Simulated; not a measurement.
Geometry relaxation of H₂O (charge +1)

System: H₂O, charge +1, multiplicity 2.
Method: B3LYP/def2-SVP, UKS.

The geometry comes from this level: PBE0-D4/def2-TZVP. Figures and captions count atoms from 1; the log counts them from 0 in places.

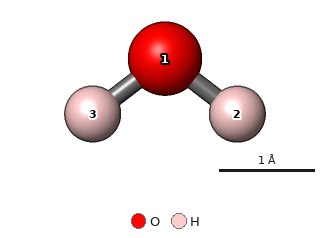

Fig. 1: The starting structure (ball-and-stick view, seen on its broad side; atoms are numbered from 1 in the order of the input). Bond lengths as drawn: H–O 0.96 Å.

Summary

```json
{"quantity": "outcome", "value": "converged"}
{"quantity": "total energy", "value": "−75.907452 hartree"}
{"quantity": "basis functions", "value": "24"}
{"quantity": "largest force", "value": "0.004 eV/Å"}
{"quantity": "⟨S²⟩", "value": "0.753"}
{"quantity": "SCF solution under orbital rotations", "value": "stable"}
{"quantity": "hardware", "value": "1 thread of Arm Neoverse V1, 24 GiB of memory available, shared host"}
{"quantity": "wall time", "value": "1.9 s"}
{"quantity": "peak memory", "value": "0.083 GiB"}
```

The input
```yaml
crystal:
  periodic: [false, false, false]
  atoms:
    - {symbol: O, position_ang: [-0.302700, 0.200200, -0.140600]}
    - {symbol: H, position_ang: [0.466500, 0.548400, 0.315300]}
    - {symbol: H, position_ang: [-0.163800, -0.748600, -0.174700]}
basis:
  gaussian: {orbitals: def2-SVP}
total_charge: 1
magnetization: {spin_polarized: true, initial_magnetization: 1}
hamiltonian: {xc: {name: B3LYP}}
relax: {}
```

Command:
```bash
dft run run.yaml --threads 1 --pin off --max-ram 3480MiB --events-out events.jsonl --progress --plain --runs-dir runs
```

The program's output
```
The last accepted step is kept in runs//last_step.txt (removed where the run ends without a failure and the disk answers)
Functional definition: B3LYP
  name "B3LYP"
  parameter a0 = 0.2
  parameter ax = 0.72
  parameter ac = 0.81
  exchange = (1 - a0 - ax)*slater_x + ax*b88_x + a0*exact_x
  correlation = (1 - ac)*vwn_rpa_c + ac*lyp_c
249 factors; integrals over basis functions are off by at most 6.0e-4 eV
mean field evaluation 1: about -2058.9312 eV, gradient 4.3e1 eV
mean field evaluation 2: about -2057.7881 eV, gradient 4.6e1 eV
mean field evaluation 4: about -2065.4098 eV, gradient 1.0e-1 eV
mean field evaluation 8: about -2065.4085 eV, gradient 1.1e-3 eV
mean field -2065.40847780 eV, -75.9023615751 hartree, gradient 7.7e-5 eV, S^2 0.752279; 0 other end points of the search recorded, 0 dependent functions left out
the calculation of the forces begins
reference -2065.40857664 eV, -75.9023652073 hartree; 5, 4 occupied and 19, 20 virtual orbitals, 249 factors
relax step   1: F+E_penalty+E_count = -2065.40847780 eV  Δ(F+E_penalty+E_count) = +0.000e0 eV  max|allowed force component| = 2.564e0 eV/Å  Δτ_max = 0.0000 Å  (23 SCF iters, accepted)
these checks for a lower state are left out or cut short: starts, cluster_reference, orbital_swaps, neighbouring_geometries, increment
249 factors; integrals over basis functions are off by at most 4.6e-4 eV
mean field evaluation 16: about -2065.5344 eV, gradient 1.9e-5 eV
mean field -2065.53443062 eV, -75.9069902557 hartree, gradient 1.9e-5 eV, S^2 0.752495; 0 other end points of the search recorded, 0 dependent functions left out
the calculation of the forces begins
reference -2065.53453272 eV, -75.9069940078 hartree; 5, 4 occupied and 19, 20 virtual orbitals, 249 factors
relax step   2: F+E_penalty+E_count = -2065.53443062 eV  Δ(F+E_penalty+E_count) = -1.260e-1 eV  max|allowed force component| = 6.575e-1 eV/Å  Δτ_max = 0.0404 Å  (25 SCF iters, accepted)
these checks for a lower state are left out or cut short: starts, cluster_reference, orbital_swaps, neighbouring_geometries, increment
249 factors; integrals over basis functions are off by at most 3.1e-4 eV
mean field -2065.54644736 eV, -75.9074318630 hartree, gradient 3.0e-5 eV, S^2 0.752582; 0 other end points of the search recorded, 0 dependent functions left out
the calculation of the forces begins
reference -2065.54654975 eV, -75.9074356256 hartree; 5, 4 occupied and 19, 20 virtual orbitals, 249 factors
relax step   3: F+E_penalty+E_count = -2065.54644736 eV  Δ(F+E_penalty+E_count) = -1.202e-2 eV  max|allowed force component| = 9.862e-2 eV/Å  Δτ_max = 0.0272 Å  (25 SCF iters, accepted)
these checks for a lower state are left out or cut short: starts, cluster_reference, orbital_swaps, neighbouring_geometries, increment
249 factors; integrals over basis functions are off by at most 3.4e-4 eV
mean field -2065.54689096 eV, -75.9074481649 hartree, gradient 2.9e-5 eV, S^2 0.752591; 0 other end points of the search recorded, 0 dependent functions left out
the calculation of the forces begins
reference -2065.54699338 eV, -75.9074519289 hartree; 5, 4 occupied and 19, 20 virtual orbitals, 249 factors
relax step   4: F+E_penalty+E_count = -2065.54689096 eV  Δ(F+E_penalty+E_count) = -4.436e-4 eV  max|allowed force component| = 3.539e-3 eV/Å  Δτ_max = 0.0047 Å  (24 SCF iters, accepted)
249 factors; integrals over basis functions are off by at most 3.4e-4 eV
mean field evaluation 32: about -2058.6787 eV, gradient 4.3e1 eV
```

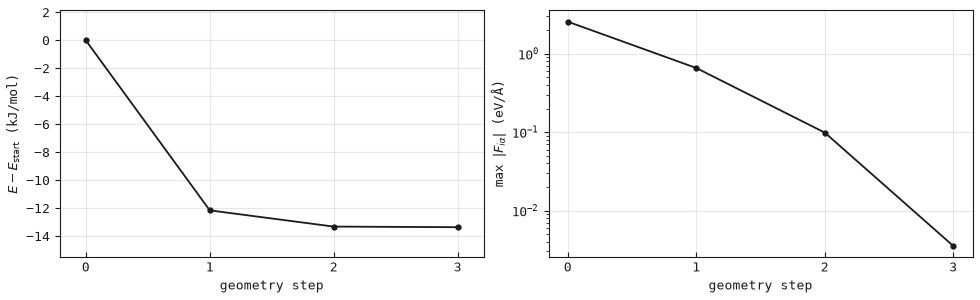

Fig. 2: Progress of the relaxation, step by step (the first geometry is step 0 here and step 1 in the log).

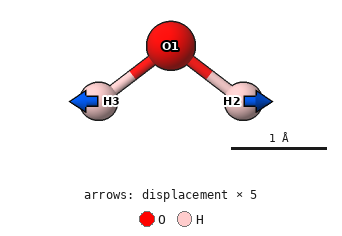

Fig. 3: The starting structure with the displacements as blue arrows, magnified 5 times (ball-and-stick view, seen at a tilt). The two geometries are laid on each other by the best rigid fit. The largest moves after the best rigid fit, 0.064 Å, are those of H2 and H3. By element the largest moves are H 0.064 Å, O 0.001 Å. Among the contacts that change: O1–H2 0.960 → 1.012 Å. Among the angles that change: H2–O1–H3 105.1° → 109.3°. The energy falls by 13.4 kJ/mol in 3 geometry steps. The largest force component goes from 2.6 to 0.0035 eV/Å. (Atoms are counted from 1 in the order of the input.)

```
mean field -2065.54689096 eV, -75.9074481649 hartree, gradient 2.9e-5 eV, S^2 0.752591; 1 other end points of the search recorded, 0 dependent functions left out
the calculation of the forces begins
reference -2065.54699338 eV, -75.9074519289 hartree; 5, 4 occupied and 19, 20 virtual orbitals, 249 factors
Total energy: -2065.54699338 eV, -75.9074519289 hartree
Atom 0 at    -0.303744     0.200907    -0.141083 Å, force     0.001527    -0.001010     0.000709 eV/Å
Atom 1 at     0.493414     0.602365     0.336060 Å, force    -0.002238    -0.002530    -0.001501 eV/Å
Atom 2 at    -0.189669    -0.803273    -0.194977 Å, force     0.000711     0.003539     0.000792 eV/Å
Dipole moment:     0.366380    -0.242337     0.170176 e Å
```

Trajectory as extended XYZ (Å, eV, eV/Å), 4 frames, from step=1 to step=4
```
3
Properties=species:S:1:pos:R:3:forces:R:3 step=1 energy=-2065.40848
O    -0.3027    0.2002   -0.1406   -1.9409   1.2858  -0.9013
H     0.4665    0.5484    0.3153    1.9034   1.2785   1.1761
H    -0.1638   -0.7486   -0.1747    0.0374  -2.5643  -0.2749
3
Properties=species:S:1:pos:R:3:forces:R:3 step=2 energy=-2065.53443
O    -0.3073    0.2032   -0.1427   -0.4029   0.2670  -0.1871
H     0.4855    0.5812    0.3293    0.4560   0.3905   0.2914
H    -0.1782   -0.7844   -0.1866   -0.0530  -0.6575  -0.1043
3
Properties=species:S:1:pos:R:3:forces:R:3 step=3 energy=-2065.54645
O    -0.3001    0.1985   -0.1394   -0.0986   0.0652  -0.0458
H     0.4930    0.6064    0.3363    0.0509  -0.0294   0.0241
H    -0.1929   -0.8049   -0.1969    0.0478  -0.0358   0.0217
3
Properties=species:S:1:pos:R:3:forces:R:3 step=4 energy=-2065.54689
O    -0.3037    0.2009   -0.1411    0.0015  -0.0010   0.0007
H     0.4934    0.6024    0.3361   -0.0022  -0.0025  -0.0015
H    -0.1897   -0.8033   -0.1950    0.0007   0.0035   0.0008
```
